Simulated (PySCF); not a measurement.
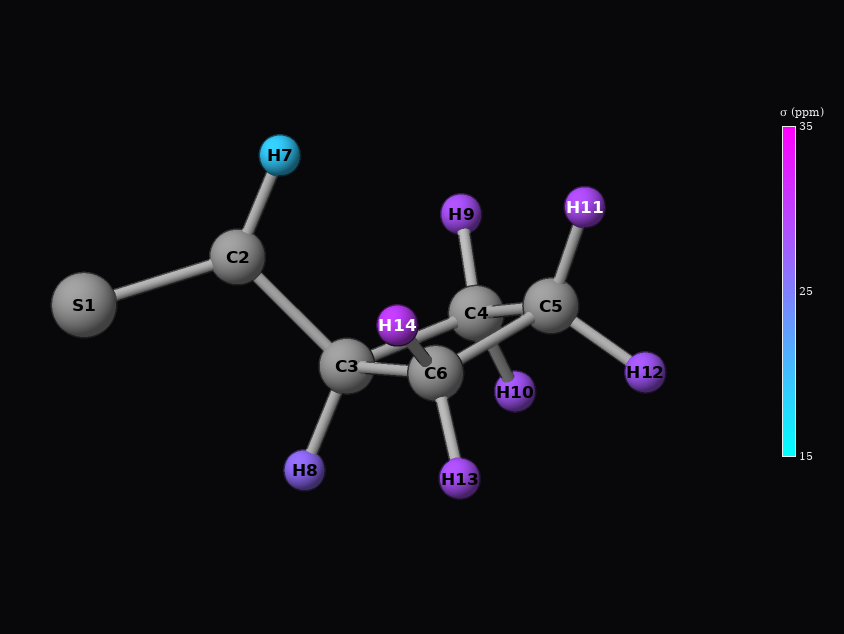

Atoms are coloured by their isotropic NMR shieldings (H only, the others grey). Geometry: a frame of a GFN2-xTB molecular-dynamics simulation, not a minimum. Properties computed with GIAO PBE0/pcSseg-1 NMR shielding, non-relativistic, gas phase (PySCF 2.14.0).

List the isotropic NMR shieldings of the H atoms.

```
atom  σ (ppm)
  H7    19.05
  H8    26.56
  H9    28.52
 H10    28.16
 H11    28.97
 H12    28.03
 H13    28.63
 H14    30.20
```

Timing: the PBE0/pcSseg-1 NMR shielding run behind this (14 atoms in its input) took 36 s on one thread (processor not recorded).
